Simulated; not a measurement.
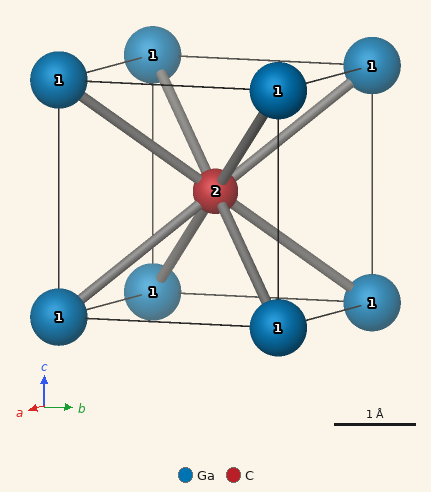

Figure 1. The structure as given in the input (ball-and-stick view of the cell of the calculation, seen slightly off an axis; atoms are numbered from 1 in the order of the input). Near neighbours in the crystal (not all of them lie inside the picture): Ga has 8 C at 2.56 Å; C has 8 Ga at 2.56 Å.

**Run report: GaC, single-point calculation**

- system: GaC (Pm-3m, 2 atoms in the cell)
- method: DFT PBE, scalar-relativistic, plane waves, PAW, spin-polarised

The structure was made by swapping elements on the sites of another compound; it need not be a known phase. It belongs to a series of runs on one base structure; here: caesium chloride type (Pm-3m, No. 221). Figures and captions count atoms from 1; the log counts them from 0 in places.

## Input file
```yaml
crystal:
  lattice:
    - [2.9556062921, 0.0, 0.0]
    - [0.0, 2.9556062921, 0.0]
    - [0.0, 0.0, 2.9556062921]
  atoms:
    - { symbol: Ga, position: [0.0, 0.0, 0.0] }
    - { symbol: C, position: [0.5, 0.5, 0.5], spin: 1.0 }
basis:
  ecutwfc: 420
kpoints:
  mp_grid: { grid: [6, 6, 6] }
hamiltonian:
  xc: pbe
scf:
  occupations: { method: gaussian, width: 0.1 }
  lower_state_search: "off"
output:
  forces: true
  stress: true
  eigenvalues: true
  populations: true
magnetization:
  spin_polarized: true
```

Run on 1 thread of Intel Xeon (Sapphire Rapids), 176 GiB of memory available, shared host.

Command:
```bash
dft run input.yaml --threads 1 --pin off --max-ram 2560MiB --backend cpu --events-out ev --progress --plain --runs-dir out
```

## Log
```
Engine: dft, x86_64-unknown-linux-gnu
Pseudopotentials: kind: paw
Pseudopotential: Ga, paw, valence charge 13, recommended cutoff 420 eV (normal), Ga.paw
Pseudopotential: C, paw, valence charge 4, recommended cutoff 420 eV (normal), C.paw
Functional definition: PBE
  parameter kappa = 0.804
  parameter beta = 0.06672455060314922
  exchange = pbe_x(kappa = kappa, mu = beta*pi^2/3)
  correlation = pbe_c(beta = beta)
Crystal: 2 atoms, lattice volume = 25.819 Å³
Basis set: ecut = 420 eV, 485 PW (Γ), exchange–correlation on 40×40×40 points (8 copies of the dense FFT grid, shifted against one another)
Bands: 13, of which v1, the nominal top of the filled ones, is band 9 counted from 1 (8 counted from 0)
Symmetry: 48 space group operations
Space group: Pm-3m (ITA 221), of the structure as read, at distance tolerance 3.0e-5 Å
Magnetic group: BNS 221.92 (UNI 1594), of the structure as read, at distance tolerance 3.0e-5 Å
k-points: 20 of 216
Non-local potential: Ga, projectors of the file, l = 0: 2, l = 1: 2, l = 2: 3, l = 3: 1
Non-local potential: C, projectors of the file, l = 0: 2, l = 1: 2, l = 2: 1
PAW form: soft (Blöchl's): semilocal exchange-correlation on the pseudo side does not see the compensation charge
PAW one-centre angular grid: Ga, 590 points (default); XC on 64 Gauss nodes
PAW one-centre angular grid: C, 110 points (default); XC on 64 Gauss nodes
Initial density: superposition of atomic densities (chi_scale 0.1, normalization cell)
Starting moments: Σ|m| = 1 μB on 1 of 2 sites
Initial wavefunctions: pseudopotential atomic-orbital guess
Functional: x = pbe(κ = 0.804, μ = 0.2195149727645171), c = pbe(β = 0.06672455060314922)
SCF iter   1: F=—  HF=-4030.214314 eV  |F-HF|=—  |Δ(HF+E_count)|=         —  Δρ=4.17e-2 (↑2.91e-2 ↓4.17e-2)  dr2=1.85e0  dr2_m=3.35e-2  M=0.598 μB ∫|m|=0.627 μB  β_m=0.30  ethr=3.10e-3  ⟨swp⟩=5.1  Hψ=2644  notcnv=0
preconditioner: auto → none  [insulator: Δε(μ)=0.181 eV  Ē_g=15.514 eV  σ=0.100 eV  W_gap=0.52  n_scr=6 (ndim 8)  ℏωp=30.1 eV  f_vac=0.000  D(μ)=1.47/eV (n_scr^D=18)  ε∞_Penn≈4.8]
SCF iter   2: F=—  HF=-4029.822738 eV  |F-HF|=—  |Δ(HF+E_count)|=   3.92e-1  Δρ=2.37e-2 (↑2.37e-2 ↓1.56e-2)  dr2=6.69e-2  dr2_m=6.13e-2  M=0.414 μB ∫|m|=0.471 μB  β_m=0.30  ethr=3.10e-3  ⟨swp⟩=2.4  Hψ=1077  notcnv=0  defer=10
SCF iter   3: F=—  HF=-4029.841660 eV  |F-HF|=—  |Δ(HF+E_count)|=   1.89e-2  Δρ=1.76e-2 (↑1.76e-2 ↓1.34e-2)  dr2=2.68e-2  dr2_m=4.44e-2  M=0.358 μB ∫|m|=0.410 μB  β_m=0.30  ethr=3.94e-4  ⟨swp⟩=2.3  Hψ=834  notcnv=0  defer=10
SCF iter   4: F=—  HF=-4029.861034 eV  |F-HF|=—  |Δ(HF+E_count)|=   1.94e-2  Δρ=1.23e-2 (↑1.14e-2 ↓1.23e-2)  dr2=6.65e-4  dr2_m=3.32e-2  M=0.298 μB ∫|m|=0.345 μB  β_m=0.30  ethr=1.58e-4  ⟨swp⟩=3.0  Hψ=994  notcnv=0  defer=10
SCF iter   5: F=—  HF=-4029.877915 eV  |F-HF|=—  |Δ(HF+E_count)|=   1.69e-2  Δρ=1.12e-2 (↑1.12e-2 ↓1.09e-2)  dr2=1.22e-4  dr2_m=2.88e-2  M=0.230 μB ∫|m|=0.282 μB  β_m=0.30  ethr=3.91e-6  ⟨swp⟩=2.9  Hψ=879  notcnv=0  defer=10
SCF iter   6: F=—  HF=-4029.891977 eV  |F-HF|=—  |Δ(HF+E_count)|=   1.41e-2  Δρ=1.00e-2 (↑9.49e-3 ↓1.00e-2)  dr2=1.65e-4  dr2_m=2.26e-2  M=0.185 μB ∫|m|=0.233 μB  β_m=0.30  ethr=7.15e-7  ⟨swp⟩=2.6  Hψ=843  notcnv=0  defer=10
SCF iter   7: F=—  HF=-4029.902559 eV  |F-HF|=—  |Δ(HF+E_count)|=   1.06e-2  Δρ=8.35e-3 (↑8.26e-3 ↓8.35e-3)  dr2=4.80e-6  dr2_m=1.63e-2  M=0.153 μB ∫|m|=0.199 μB  β_m=0.30  ethr=7.15e-7  ⟨swp⟩=2.0  Hψ=656  notcnv=0  defer=10
SCF iter   8: F=—  HF=-4029.909893 eV  |F-HF|=—  |Δ(HF+E_count)|=   7.33e-3  Δρ=6.85e-3 (↑6.85e-3 ↓6.56e-3)  dr2=4.27e-5  dr2_m=1.06e-2  M=0.137 μB ∫|m|=0.178 μB  β_m=0.30  ethr=2.83e-8  ⟨swp⟩=2.5  Hψ=914  notcnv=0  defer=10
SCF iter   9: F=—  HF=-4029.914521 eV  |F-HF|=—  |Δ(HF+E_count)|=   4.63e-3  Δρ=5.40e-3 (↑5.40e-3 ↓5.19e-3)  dr2=2.38e-5  dr2_m=6.62e-3  M=0.129 μB ∫|m|=0.163 μB  β_m=0.30  ethr=2.83e-8  ⟨swp⟩=2.5  Hψ=891  notcnv=0  defer=10
Mixer restart at iter 9: flushing history
spin-set hold released at iteration 9 (site moments contracting): the magnetisation degrees of freedom join the quasi-Newton model from the next iteration; the mixer history was flushed
SCF iter  10: F=—  HF=-4029.917385 eV  |F-HF|=—  |Δ(HF+E_count)|=   2.86e-3  Δρ=4.26e-3 (↑4.26e-3 ↓4.19e-3)  dr2=2.96e-6  dr2_m=4.22e-3  M=0.122 μB ∫|m|=0.150 μB  β_m=0.55  ethr=2.83e-8  ⟨swp⟩=2.5  Hψ=878  notcnv=0  defer=10
SCF iter  11: F=—  HF=-4029.922785 eV  |F-HF|=—  |Δ(HF+E_count)|=   5.40e-3  Δρ=1.58e-3 (↑1.58e-3 ↓1.29e-3)  dr2=3.86e-5  dr2_m=4.86e-4  M=0.080 μB ∫|m|=0.090 μB  β_m=0.60  ethr=1.74e-8  ⟨swp⟩=3.0  Hψ=1009  notcnv=0  defer=10
SCF iter  12: F=—  HF=-4029.923607 eV  |F-HF|=—  |Δ(HF+E_count)|=   8.22e-4  Δρ=7.55e-4 (↑6.50e-4 ↓7.55e-4)  dr2=7.28e-6  dr2_m=1.16e-4  M=0.051 μB ∫|m|=0.055 μB  β_m=0.63  ethr=1.74e-8  ⟨swp⟩=2.5  Hψ=973  notcnv=0  defer=11
SCF iter  13: F=—  HF=-4029.923854 eV  |F-HF|=—  |Δ(HF+E_count)|=   2.47e-4  Δρ=3.62e-4 (↑3.62e-4 ↓3.49e-4)  dr2=2.04e-7  dr2_m=2.99e-5  M=0.029 μB ∫|m|=0.031 μB  β_m=0.81  ethr=1.74e-8  ⟨swp⟩=2.2  Hψ=869  notcnv=0  defer=11
SCF iter  14: F=—  HF=-4029.923950 eV  |F-HF|=—  |Δ(HF+E_count)|=   9.55e-5  Δρ=8.77e-5 (↑8.65e-5 ↓8.77e-5)  dr2=2.14e-7  dr2_m=1.71e-6  M=0.007 μB ∫|m|=0.007 μB  β_m=0.91  ethr=1.20e-9  ⟨swp⟩=3.1  Hψ=1028  notcnv=0  defer=11
SCF iter  15: F=—  HF=-4029.923954 eV  |F-HF|=—  |Δ(HF+E_count)|=   4.33e-6  Δρ=6.25e-5 (↑4.81e-5 ↓6.25e-5)  dr2=3.53e-7  dr2_m=5.93e-7  M=0.005 μB ∫|m|=0.005 μB  β_m=0.72  ethr=1.20e-9  ⟨swp⟩=2.1  Hψ=887  notcnv=0  defer=11
SCF iter  16: F=—  HF=-4029.923955 eV  |F-HF|=—  |Δ(HF+E_count)|=   4.90e-7  Δρ=4.10e-5 (↑4.05e-5 ↓4.10e-5)  dr2=2.96e-10  dr2_m=3.93e-7  M=0.004 μB ∫|m|=0.004 μB  β_m=0.86  ethr=5.88e-10  ⟨swp⟩=3.3  Hψ=2058  notcnv=0
iter 17 did not close the SCF: its close was put off for a magnetic moment that had not settled (scf_convergence_deferred on its scf_iter line)
SCF iter  17: F=-4029.923956 eV  HF=-4029.923956 eV  |F-HF|=5.33e-8  |Δ(HF+E_count)|=   1.32e-6  Δρ=1.68e-5 (↑1.60e-5 ↓1.68e-5)  dr2=2.59e-10  dr2_m=6.36e-8  M=0.001 μB ∫|m|=0.002 μB  β_m=0.91  ethr=1.74e-12  ⟨swp⟩=4.9  Hψ=2196  notcnv=0
iter 18 did not close the SCF: its close was put off for a magnetic moment that had not settled (scf_convergence_deferred on its scf_iter line)
SCF iter  18: F=-4029.923956 eV  HF=-4029.923956 eV  |F-HF|=3.55e-9  |Δ(HF+E_count)|=   2.36e-7  Δρ=4.38e-6 (↑4.18e-6 ↓4.38e-6)  dr2=1.94e-11  dr2_m=4.34e-9  M=0.000 μB ∫|m|=0.000 μB  β_m=0.95  ethr=1.52e-12  ⟨swp⟩=1.1  Hψ=1689  notcnv=0
iter 19 did not close the SCF: its close was put off for a magnetic moment that had not settled (scf_convergence_deferred on its scf_iter line)
SCF iter  19: F=-4029.923956 eV  HF=-4029.923956 eV  |F-HF|=2.00e-11  |Δ(HF+E_count)|=   1.71e-8  Δρ=3.29e-7 (↑3.17e-7 ↓3.29e-7)  dr2=1.34e-13  dr2_m=2.46e-11  M=0.000 μB ∫|m|=0.000 μB  β_m=0.98  ethr=1.00e-12  ⟨swp⟩=1.0  Hψ=1602  notcnv=0
SCF iter  20: F=-4029.923956 eV  HF=-4029.923956 eV  |F-HF|=4.55e-13  |Δ(HF+E_count)|=  8.09e-11  Δρ=1.28e-8 (↑1.08e-8 ↓1.28e-8)  dr2=4.03e-15  dr2_m=3.26e-14  M=-0.000 μB ∫|m|=0.000 μB  ethr=1.00e-12  ⟨swp⟩=1.0  Hψ=1319  notcnv=0
WARN: the starting moments were not kept: the SCF closed with an absolute magnetisation of 1.1e-6 μB, where they sum to 1 μB in size (1 site). That is at most 0.1 of that sum. Measured as dr2_m measures the in/out step, that magnetisation stands 4.9e-13 eV from none, at or under the dr2_threshold of 1.0e-7 eV: it is no larger than a step whose dr2_m would equal this threshold. The system may hold no moment; this SCF shows only that its start led to no more than that. To try another start: raise the starting moments (crystal.atoms[].spin, magnetization.per_species, magnetization.initial_magnetization, or on a non-collinear deck that types none of these the spinor_matrix: blocks that start its atoms; where the total moment is fixed, keep their sum and leave initial_magnetization as it is; typed ones take the place of any that the run laid by itself, positive ones on a crystal's lanthanoids without a Hubbard term where scf.initial_density.shell_occupations: [] is typed) or, if the notice of its spin-set hold's release reads "site moments contracting" or "site moments show no strong build", lengthen the hold (scf.mixing.spin_hold: { on: { confirm: 4 } }). Each may lead to a state that holds a moment. A second SCF, from the converged charge density, with the starting moments and any scf.initial_density.shell_occupations laid on it anew, would have followed, and was not run: the deck does not ask for one (magnetization.retry_lost_moments is false, the default). To let it run, set magnetization.retry_lost_moments: true and run the deck again, where that key's refused combinations let it; where memory then withholds it, that run's warning says so.
SCF 1 converged in 20 iterations: F = -4029.923956 eV  dr2 = 4.03e-15
  greatest PAW one-centre occupation: 0.995 electrons in one spin orbital (limit 2), on the Ga atom at site 0 (counted from 0), in its partial waves of l = 2
```

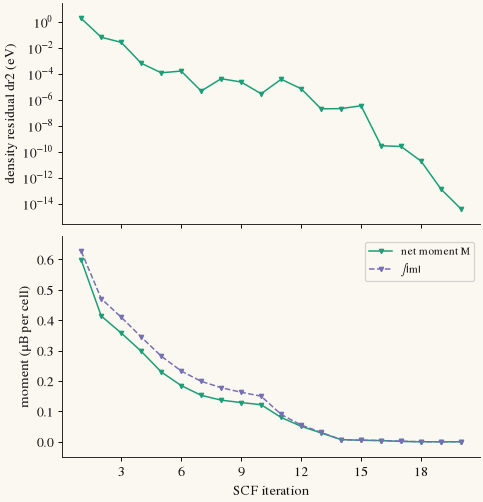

Figure 2. Convergence of the self-consistent field: density residual dr2 and magnetic moment against the SCF iteration. The residual falls unevenly and jumps up by a factor of two or more 2 times on the way down. The net moment goes from 0.6 to 0.0 μB per cell, and ∫|m| falls to zero.

```
SCF converged after 20 iterations
Magnetization: -0.0000 μB (8.5000 up, 8.5000 down)
Absolute magnetization: 0.0000 μB (∫|ρ↑−ρ↓|, with the PAW one-centre terms)
Spin contamination: 0.0000 ħ² per cell (⟨S²⟩ above its minimum at these occupations)
Per-site moments (μB) at R_I (Å): [(1.5454360891450197e-8, 1.0558474296742888), (-8.999774495712013e-7, 1.0558474296742888)]
Free energy (F): -4029.923956 eV
Harris-Foulkes:  -4029.923956 eV  (|F-HF|=4.55e-13)
Internal energy: -4029.917003 eV  (E = F + TS)
E sigma→0 (E₀):  -4029.920480 eV
Entropy (-TS):   -0.006953 eV (-3.476 meV/atom)
Fermi energy:    9.421787 eV
--- Per-component energies (eV) ---
  E_band       = -21.448831
  E_kinetic    = 190.975774
  E_local      = -1847.941405  (includes V_loc(G=0)·N_el)
  E_nonlocal   = 453.713497
  E_hartree    = 856.087645
  E_xc         = -113.532201
  E_vxc        = -112.704264  (∫ρ·V_xc dr)
  E_paw        = -2087.405103  (= ΣΔE_a)
  E_vpaw       = -417.667623  (= ΣTr[D̂ρ^β])
  E_aug_tail   = -0.000097  (compensation charges beyond the density's cutoff)
  E_ewald      = -1481.815112
  E_smearing   = -0.006953  (= −TS)
  E_closure    = 0.000000  (closes the sum)
  Σ components = -4029.923956   (vs F -4029.923956, Δ=0.00e0)
--- Forces (eV/Å), atoms counted from 1 ---
  atom   1  Ga    -0.00000000    -0.00000000    -0.00000000
  atom   2  C      0.00000000     0.00000000     0.00000000
  max |Σ_I F_I| component: 2.09e-30 eV/Å
--- Stress (GPa, compression-positive) ---
      -11.931438       0.000000       0.000000
        0.000000     -11.931438       0.000000
        0.000000       0.000000     -11.931438
  P = ⅓ Tr σ = -11.9314 GPa (-119.314 kbar)
--- Band table (eV; the first three rows and the last of 40) ---
  k-point 0 ↑: bands = ["-5.3028", "-5.3028", "-5.0220", "-5.0220", "-5.0220", "-4.0406", "9.1329", "9.3618", "9.3618", "9.3618", "18.0903", "18.0903", "21.3034"]
  k-point 1 ↑: bands = ["-5.2970", "-5.2555", "-5.0463", "-5.0463", "-5.0198", "-3.6265", "6.3772", "9.6606", "9.6606", "10.9858", "17.8846", "18.5169", "20.6049"]
  k-point 2 ↑: bands = ["-5.2853", "-5.1676", "-5.0945", "-5.0945", "-5.0156", "-2.4417", "3.2548", "10.3632", "10.3632", "12.3157", "16.0773", "19.0683", "19.0683"]
  k-point 19 ↓: bands = ["-5.2574", "-5.2574", "-5.2574", "-4.9318", "-4.9318", "2.0666", "7.6501", "7.6501", "7.6501", "10.4441", "10.7500", "10.7500", "10.7500"]
--- Löwdin populations: 2 sites ---
  site symbol       q [e]    m [muB]
     0     Ga     12.5988     0.0000
     1      C      4.3602    -0.0000
  spilling = 0.002408 (of n_electrons = 17.000000)
```

## File populations.tsv
```
# site	symbol	l	j	q_up	q_dn
# orbitals = lowdin
# n_electrons = 17.000000
# spilling = 0.002408
0	Ga	0_4S	-	0.574165	0.574165
0	Ga	1_4P	-	0.730842	0.730842
0	Ga	2_3D	-	4.994409	4.994409
1	C	0_2S	-	0.813235	0.813236
1	C	1_2P	-	1.366880	1.366881
```

## Key numbers

```tsv
quantity	value
outcome	converged
space group (tolerance 0.01 Å)	Pm-3m (221)
electrons treated	17
free energy	−4029.9240 eV
Fermi energy	9.422 eV
gap on the k-point mesh	none (metallic)
net moment of the cell	0.00 μB
integrated absolute moment	0.00 μB
pressure	−11.93 GPa
largest force (length of the vector)	under 0.001 eV/Å
wall time	2 s
peak memory	0.3 GiB
```

## Notes

Warnings of the run: some starting moments were not kept. The cell is under a tension of 11.9 GPa at this level, so it is not at its equilibrium volume.
